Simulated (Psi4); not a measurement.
# DSD-PBEP86/cc-pVTZ (density fitting for correlation) run of N2H4 (SMILES NN)

Aim: the energy change on altering one bond length of N2H4 at DSD-PBEP86/cc-pVTZ (density fitting for correlation), from 2 runs. Input form: a Python script.

The calculation is run with Psi4 1.11.

## Step 1: The molecule

N2H4 has 6 atoms, charge 0, and is taken as a singlet. As SMILES, `NN`. Geometry: relaxed at PBE0-D4/def2-TZVP. This is one conformer, not always the lowest.

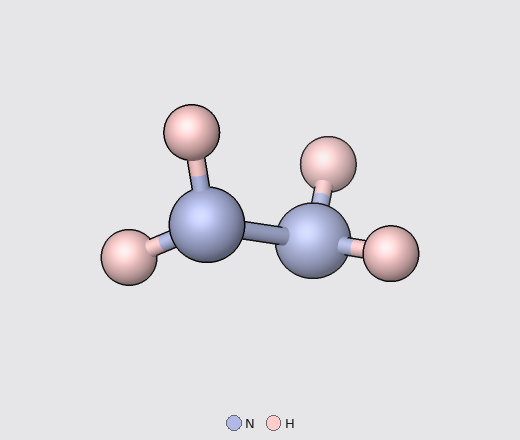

The structure, seen from a chosen angle (nitrogen light blue, hydrogen pink).

## Step 2: A single-point energy at DSD-PBEP86/cc-pVTZ (density fitting for correlation)

Contents of h4n2.xyz:

```xyz
6
H4N2
N     -0.135100    -0.701700     0.195900
N      0.447300     0.583800     0.089900
H     -1.076200    -0.737600    -0.180500
H      0.438700    -1.352200    -0.322700
H      0.103900     1.104700    -0.709700
H      0.221500     1.102900     0.927100
```

Contents of job.py:

```python
import psi4

psi4.set_memory(1600000000)
psi4.set_num_threads(1)
psi4.set_output_file('output.dat', False)

with open('h4n2.xyz') as f:
    atoms = ''.join(f.readlines()[2:])
m = psi4.geometry('0 1\n' + atoms + 'symmetry c1\nno_reorient\nno_com')

psi4.set_options({
    'basis': 'cc-pVTZ',
    'puream': True,
    'e_convergence': 1e-09,
    'd_convergence': 1e-08,
    'scf_type': 'pk',
    'dft_radial_points': 99,
    'dft_spherical_points': 590,
    'num_frozen_docc': 2,
})

energy_value, wavefunction = psi4.energy('dsd-pbep86', molecule=m, return_wfn=True)
print(f'total energy {energy_value:.8f} hartree = {energy_value * 27.211386:.5f} eV')
```

Run with:

```sh
$ python job.py
```

output.dat:

```text
[...]
  Running in c1 symmetry.
[...]
  Nuclear repulsion =   41.833711016275608
[...]
  Multiplicity = 1
[...]
  Nalpha       = 9
  Nbeta        = 9
[...]
    Number of basis functions: 116
[...]
   @RKS iter   1:  -111.38018064161706   -4.08230e-01   4.31617e-03 DIIS/ADIIS
[...]
   @RKS iter  10:  -111.49386423458195   -5.18696e-12   3.56478e-09 DIIS
[...]
    Orbital Energies [Eh]
    ---------------------
    Doubly Occupied:
       1A    -15.125972     2A    -15.125599     3A     -1.154243
       4A     -0.918387     5A     -0.619122     6A     -0.607813
       7A     -0.559048     8A     -0.357469     9A     -0.353078
[...]
  @RKS Final Energy:  -111.49386423458195
   => Energetics <=
    Nuclear Repulsion Energy =             41.8337110162756076
    One-Electron Energy =                -233.8882368123005904
    Two-Electron Energy =                  84.9321608692729910
    DFT Exchange-Correlation Energy =      -4.3714993078299482
    Empirical Dispersion Energy =           0.0000000000000000
    VV10 Nonlocal Energy =                  0.0000000000000000
    Total Energy =                       -111.4938642345819488
[...]
 Multipole Moments:
 ------------------------------------------------------------------------------------
     Multipole            Electronic (a.u.)      Nuclear  (a.u.)        Total (a.u.)
 ------------------------------------------------------------------------------------
 L = 1.  Multiply by 2.5417464519 to convert [e a0] to [Debye]
 Dipole X            :         -4.0844866            3.5400240           -0.5444626
 Dipole Y            :          1.5425619           -1.3369812            0.2055806
 Dipole Z            :         -3.7389832            3.2405024           -0.4984809
 Magnitude           :                                                    0.7662807
[...]
```

Standard output:

```text
total energy -111.72433441 hartree = -3040.17399 eV
```

It took 29 s on 1 thread of Intel Xeon Platinum 8488C (Sapphire Rapids), shared host; peak memory 0.7 GiB.

## Step 3: The distorted shape

Contents of h4n2.xyz:

```xyz
6
H4N2
N     -0.307240    -0.506550     0.351480
N      0.275160     0.778950     0.245480
H     -1.248340    -0.542450    -0.024920
H      0.438700    -1.352200    -0.322700
H     -0.068240     1.299850    -0.554120
H      0.049360     1.298050     1.082680
```

Contents of h4n2.py:

```python
import psi4

psi4.set_memory('1600 MB')
psi4.set_num_threads(1)
psi4.set_output_file('run.log', False)

with open('h4n2.xyz') as f:
    atoms = ''.join(f.readlines()[2:])
mol = psi4.geometry('0 1\n' + atoms + 'symmetry c1\nno_reorient\nno_com')

psi4.set_options({
    'basis': 'cc-pVTZ',
    'puream': True,
    'e_convergence': 1e-09,
    'd_convergence': 1e-08,
    'scf_type': 'pk',
    'dft_radial_points': 99,
    'dft_spherical_points': 590,
    'num_frozen_docc': 2,
})

result = psi4.energy('dsd-pbep86')
print(f'total energy {result:.8f} hartree = {result * 27.211386:.5f} eV')
```

Run with:

```sh
$ python h4n2.py
```

run.log:

```text
[...]
  Running in c1 symmetry.
[...]
  Nuclear repulsion =   40.716095706966804
[...]
  Multiplicity = 1
[...]
  Nalpha       = 9
  Nbeta        = 9
[...]
    Number of basis functions: 116
[...]
   @RKS iter   1:  -111.32202643370267   -5.04619e-01   4.34446e-03 ADIIS/DIIS
[...]
   @RKS iter  11:  -111.44651509800919   -1.63709e-11   5.92933e-09 DIIS
[...]
    Orbital Energies [Eh]
    ---------------------
    Doubly Occupied:
       1A    -15.153726     2A    -15.129168     3A     -1.145945
       4A     -0.895282     5A     -0.620148     6A     -0.593317
       7A     -0.516269     8A     -0.357229     9A     -0.345350
[...]
  @RKS Final Energy:  -111.44651509800919
   => Energetics <=
    Nuclear Repulsion Energy =             40.7160957069668044
    One-Electron Energy =                -231.7076609246103658
    Two-Electron Energy =                  83.8864771288029800
    DFT Exchange-Correlation Energy =      -4.3414270091685987
    Empirical Dispersion Energy =           0.0000000000000000
    VV10 Nonlocal Energy =                  0.0000000000000000
    Total Energy =                       -111.4465150980091863
[...]
 Multipole Moments:
 ------------------------------------------------------------------------------------
     Multipole            Electronic (a.u.)      Nuclear  (a.u.)        Total (a.u.)
 ------------------------------------------------------------------------------------
 L = 1.  Multiply by 2.5417464519 to convert [e a0] to [Debye]
 Dipole X            :          1.4481471           -1.9900328           -0.5418856
 Dipole Y            :         -4.6729008            4.9322797            0.2593789
 Dipole Z            :         -8.7236425            8.2385634           -0.4850791
 Magnitude           :                                                    0.7721523
[...]
```

The script printed:

```text
total energy -111.68201529 hartree = -3039.02243 eV
```

It took 29 s on 1 thread of Intel Xeon Platinum 8488C (Sapphire Rapids), shared host; peak memory 0.7 GiB.

## Step 4: Results

At DSD-PBEP86/cc-pVTZ (density fitting for correlation), 2 core orbitals frozen:

```
                                                         quantity          value
                                        first shape: total energy  -111.72433 Eh
                   first shape: HOMO energy (SCF part's orbitals)       -9.61 eV
                   first shape: LUMO energy (SCF part's orbitals)        2.85 eV
                 first shape: HOMO–LUMO gap (SCF part's orbitals)       12.45 eV
                                    distorted shape: total energy  -111.68202 Eh
               distorted shape: HOMO energy (SCF part's orbitals)       -9.40 eV
               distorted shape: LUMO energy (SCF part's orbitals)        2.41 eV
             distorted shape: HOMO–LUMO gap (SCF part's orbitals)       11.81 eV
energy change with the N1–H4 bond stretched from 1.011 to 1.314 Å       1.152 eV
```

What this shows: With the N1–H4 bond stretched from 1.011 to 1.314 Å the energy rises by 1.15 eV (27 kcal/mol). The first shape isn't relaxed at this level, so the change isn't measured from a minimum.
